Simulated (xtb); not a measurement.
## Energy and gradient calculation, with input and output: C3H7P

- system: C3H7P, multiplicity 3
- method: GFN1-xTB (xtb 6.7.1)

The geometry is that of the parent species in another charge or spin state. The geometry comes from this level: GFN2-xTB.

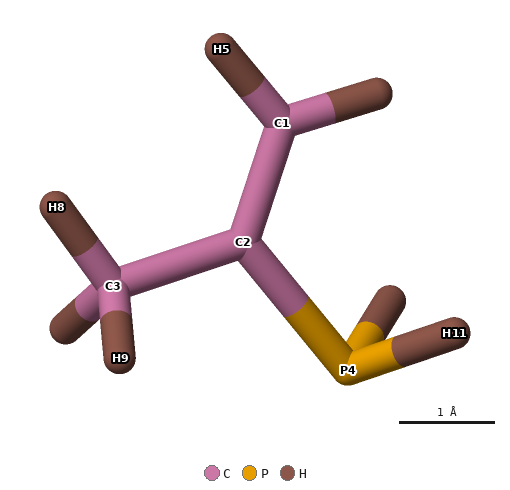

Figure 1. The structure as given in the input (stick view, seen at a tilt; atoms are numbered from 1 in the order of the input).

## Input file (geom.xyz)
```
11
C3H7P
C     -0.01607     1.31857    -0.29835
C      0.00255     0.02851    -0.00228
C     -0.09265    -0.50173     1.39382
P      0.15215    -1.27679    -1.30930
H     -0.10335     2.07401     0.46715
H      0.05428     1.67667    -1.31290
H     -0.95757    -1.15917     1.48328
H     -0.18212     0.30512     2.11782
H      0.79290    -1.09364     1.62659
H     -0.82110    -0.73378    -2.14897
H      1.17099    -0.63776    -2.01685
```

## File .CHRG
```
0
```

## File .UHF
```
2
```

Hardware: 1 thread of Intel Xeon @ 2.50GHz (Skylake/Cascade Lake), 16 GiB of memory available, shared host.

Launched with:
```bash
xtb --grad --gfn 1 --json -- geom.xyz | tee run.log
```

## Output
```
* xtb version 6.7.1
   ID    Z sym.   atoms
    1    6 C      1-3
    2   15 P      4
    3    1 H      5-11

           -------------------------------------------------
          |                Calculation Setup                |
           -------------------------------------------------

          program call               : xtb --grad --gfn 1 --json -- geom.xyz
          coordinate file            : geom.xyz
          omp threads                :                     1

           -------------------------------------------------
          |                 G F N 1 - x T B                 |
           -------------------------------------------------

      * Hamiltonian:
        H0-scaling (s, p, d)           1.850000    2.250000    2.000000
        zeta-weighting                 0.000000
      * Dispersion:
        s8                             2.400000
        a1                             0.630000
        a2                             5.000000
        s9                             0.000000
      * Repulsion:
        kExp                           1.500000
        rExp                           1.000000
      * Coulomb:
        alpha                          2.000000
        third order                    atomic
        anisotropic                    false
      * Halogen bond correction:
        rad-scale                      1.300000
        damping                        0.440000

          ...................................................
          :                      SETUP                      :
          :.................................................:
          :  # basis functions                  36          :
          :  # atomic orbitals                  35          :
          :  # shells                           23          :
          :  # electrons                        24          :
          :  # halogen bonds                     0          :
          :  max. iterations                   250          :
          :  Hamiltonian                  GFN1-xTB          :
          :  restarted?                      false          :
          :  GBSA solvation                  false          :
          :  PC potential                    false          :
          :  electronic temp.          300.0000000     K    :
          :  accuracy                    1.0000000          :
          :  -> integral cutoff          0.2500000E+02      :
          :  -> integral neglect         0.1000000E-07      :
          :  -> SCF convergence          0.1000000E-05 Eh   :
          :  -> wf. convergence          0.2000000E-04 e    :
          :  Broyden damping             0.4000000          :
          :  net charge                          0          :
          :  unpaired electrons                  2          :
          ...................................................

 iter      E             dE          RMSdq      gap      omega  full diag
   1    -12.5819793 -0.125820E+02  0.826E+00    1.64       0.0  T
   2    -12.1609325  0.421047E+00  0.546E+00    0.35       1.0  T
   3    -11.8667033  0.294229E+00  0.659E+00    3.37       1.0  T
   4    -12.3980768 -0.531374E+00  0.341E+00    2.78       1.0  T
   5    -12.6404435 -0.242367E+00  0.164E+00    1.62       1.0  T
   6    -12.6617337 -0.212902E-01  0.173E+00    0.98       1.0  T
   7    -12.6752413 -0.135076E-01  0.150E+00    1.08       1.0  T
   8    -12.6541235  0.211178E-01  0.204E+00    0.92       1.0  T
   9    -12.6467172  0.740630E-02  0.180E+00    1.60       1.0  T
  10    -12.7130335 -0.663162E-01  0.790E-02    1.39       1.0  T
  11    -12.7094092  0.362423E-02  0.431E-01    1.43       1.0  T
  12    -12.7118370 -0.242776E-02  0.264E-01    1.37       1.0  T
  13    -12.7129412 -0.110420E-02  0.101E-01    1.39       1.0  T
  14    -12.7131389 -0.197674E-03  0.213E-03    1.40      14.2  T
  15    -12.7131294  0.949405E-05  0.220E-02    1.39       1.4  T
  16    -12.7131377 -0.838634E-05  0.744E-03    1.39       4.1  T
  17    -12.7131389 -0.112523E-05  0.270E-04    1.40     111.6  T
  18    -12.7131389  0.861620E-08  0.729E-04    1.40      41.4  T
  19    -12.7131389 -0.989141E-08  0.156E-04    1.40     192.9  T
  20    -12.7131389 -0.420252E-09  0.389E-05    1.40     775.4  T

   *** convergence criteria satisfied after 20 iterations ***

         #    Occupation            Energy/Eh            Energy/eV
      -------------------------------------------------------------
         1        2.0000           -0.7444137             -20.2565
       ...           ...                  ...                  ...
         7        2.0000           -0.5198562             -14.1460
         8        2.0000           -0.4988199             -13.5736
         9        2.0000           -0.4842171             -13.1762
        10        2.0000           -0.4595040             -12.5037
        11        1.6512           -0.4204892             -11.4421
        12        1.3488           -0.4193026             -11.4098
        13        1.0000           -0.2421750              -6.5899 (HOMO)
        14                         -0.1908919              -5.1944 (LUMO)
        15                         -0.1685705              -4.5870
        16                         -0.1249096              -3.3990
        17                         -0.0989211              -2.6918
        18                         -0.0762691              -2.0754
       ...                                ...                  ...
        35                          1.1683820              31.7933
      -------------------------------------------------------------
                  HL-Gap            0.0512831 Eh            1.3955 eV
             Fermi-level           -0.3182147 Eh           -8.6591 eV

 transition dipole moment (au) for excitation:          12          13
     X       Y       Z
   0.0120  -1.2600   0.1393  total (au/Debye):    1.268   3.222
 dE (eV)             :    4.820
 oscillator strength :  0.26837E+00

 SCC (total)                   0 d,  0 h,  0 min,  0.027 sec
 SCC setup                      ...        0 min,  0.000 sec (  0.381%)
 Dispersion                     ...        0 min,  0.000 sec (  0.178%)
 classical contributions        ...        0 min,  0.000 sec (  0.091%)
 integral evaluation            ...        0 min,  0.003 sec (  9.782%)
 iterations                     ...        0 min,  0.008 sec ( 30.078%)
 molecular gradient             ...        0 min,  0.010 sec ( 37.589%)
 printout                       ...        0 min,  0.006 sec ( 21.812%)

         :::::::::::::::::::::::::::::::::::::::::::::::::::::
         ::                     SUMMARY                     ::
         :::::::::::::::::::::::::::::::::::::::::::::::::::::
         :: total energy             -12.538883264349 Eh    ::
         :: gradient norm              0.237801851201 Eh/a0 ::
         :: HOMO-LUMO gap              1.395484167947 eV    ::
         ::.................................................::
         :: SCC energy               -12.713138876697 Eh    ::
         :: -> electrostatic           0.001097538191 Eh    ::
         :: repulsion energy           0.178016104282 Eh    ::
         :: dispersion energy         -0.003760491934 Eh    ::
         :: halogen bond corr.         0.000000000000 Eh    ::
         :: add. restraining           0.000000000000 Eh    ::
         :: total charge              -0.000000000000 e     ::
         :::::::::::::::::::::::::::::::::::::::::::::::::::::

           -------------------------------------------------
          |                Property Printout                |
           -------------------------------------------------

    * Orbital Energies and Occupations

         #    Occupation            Energy/Eh            Energy/eV
      -------------------------------------------------------------
         1        2.0000           -0.7444137             -20.2565
         2        2.0000           -0.6412651             -17.4497
         3        2.0000           -0.6195379             -16.8585
         4        2.0000           -0.5648558             -15.3705
         5        2.0000           -0.5374544             -14.6249
         6        2.0000           -0.5303543             -14.4317
         7        2.0000           -0.5198562             -14.1460
         8        2.0000           -0.4988199             -13.5736
         9        2.0000           -0.4842171             -13.1762
        10        2.0000           -0.4595040             -12.5037
        11        1.6512           -0.4204892             -11.4421
        12        1.3488           -0.4193026             -11.4098
        13        1.0000           -0.2421750              -6.5899 (HOMO)
        14                         -0.1908919              -5.1944 (LUMO)
        15                         -0.1685705              -4.5870
        16                         -0.1249096              -3.3990
        17                         -0.0989211              -2.6918
        18                         -0.0762691              -2.0754
        19                         -0.0705776              -1.9205
        20                         -0.0646463              -1.7591
        21                         -0.0582866              -1.5861
        22                         -0.0433146              -1.1787
        23                         -0.0273812              -0.7451
        24                          0.0155187               0.4223
       ...                                ...                  ...
        35                          1.1683820              31.7933
      -------------------------------------------------------------
                  HL-Gap            0.0512831 Eh            1.3955 eV
             Fermi-level           -0.3182147 Eh           -8.6591 eV

  Mulliken/CM5 charges         n(s)   n(p)   n(d)
     1C    -0.13384 -0.23193   1.034  3.100  0.000
     2C    -0.02436 -0.01647   1.087  2.937  0.000
     3C    -0.07813 -0.22007   1.009  3.069  0.000
     4P     0.01470 -0.19469   1.763  3.009  0.213
     5H     0.03772  0.09176   0.962  0.000  0.000
     6H     0.02627  0.08124   0.974  0.000  0.000
     7H     0.03630  0.08953   0.964  0.000  0.000
     8H     0.03553  0.08837   0.964  0.000  0.000
     9H     0.03710  0.09030   0.963  0.000  0.000
    10H     0.02635  0.11297   0.974  0.000  0.000
    11H     0.02235  0.10899   0.978  0.000  0.000

Wiberg/Mayer (AO) data.
largest (>0.10) Wiberg bond orders for each atom

 ---------------------------------------------------------------------------
     #   Z sym  total        # sym  WBO       # sym  WBO       # sym  WBO
 ---------------------------------------------------------------------------
     1   6 C    3.199 --     2 C    1.129     6 H    0.971     5 H    0.953
                             4 P    0.113
     2   6 C    3.409 --     1 C    1.129     4 P    1.126     3 C    1.046
     3   6 C    3.981 --     2 C    1.046     8 H    0.979     7 H    0.958
                             9 H    0.957
     4  15 P    3.146 --     2 C    1.126    11 H    0.931    10 H    0.921
                             1 C    0.113
     5   1 H    0.983 --     1 C    0.953
     6   1 H    1.001 --     1 C    0.971
     7   1 H    1.003 --     3 C    0.958
     8   1 H    1.000 --     3 C    0.979
     9   1 H    1.003 --     3 C    0.957
    10   1 H    0.979 --     4 P    0.921
    11   1 H    0.980 --     4 P    0.931
 ---------------------------------------------------------------------------

Topologies differ in total number of bonds
Writing topology from bond orders to xtbtopo.mol

 dipole moment from electron density (au)
     X       Y       Z
   0.0059  -0.0757  -0.1241  total (Debye):    0.370

           -------------------------------------------------
          | TOTAL ENERGY              -12.538883264349 Eh   |
          | GRADIENT NORM               0.237801851201 Eh/α |
          | HOMO-LUMO GAP               1.395484167947 eV   |
           -------------------------------------------------

------------------------------------------------------------------------
------------------------------------------------------------------------
 total:
 *  cpu-time:     0 d,  0 h,  0 min,  0.038 sec
 * ratio c/w:     1.000 speedup
 SCF:
 *  cpu-time:     0 d,  0 h,  0 min,  0.027 sec
 * ratio c/w:     1.000 speedup
```

## Standard error
```
normal termination of xtb
```

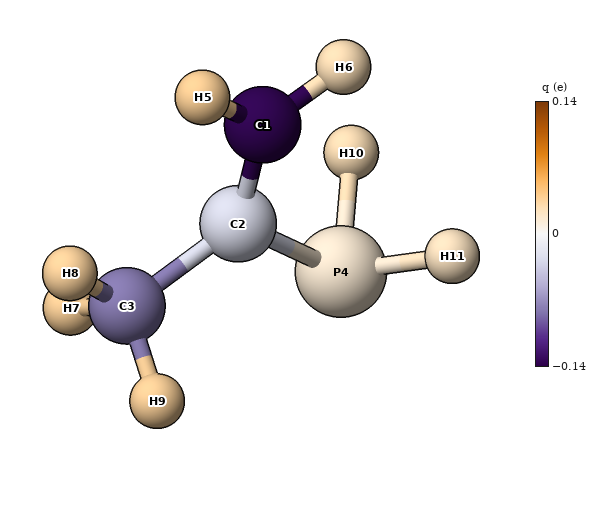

Figure 2. Mulliken charges, as the colour of each atom (ball-and-stick view, seen at a tilt; atoms are numbered from 1 in the order of the input). By element: C −0.13 to −0.02, P +0.01 and H +0.02 to +0.04 e.

## Key numbers

- outcome: converged
- electrons treated: 24
- total energy: −12.538883 hartree
- dispersion energy: −0.003760 hartree
- basis functions: 36
- largest force: 9.190 eV/Å
- dipole moment: 0.37 D
- peak memory: 0.07 GiB
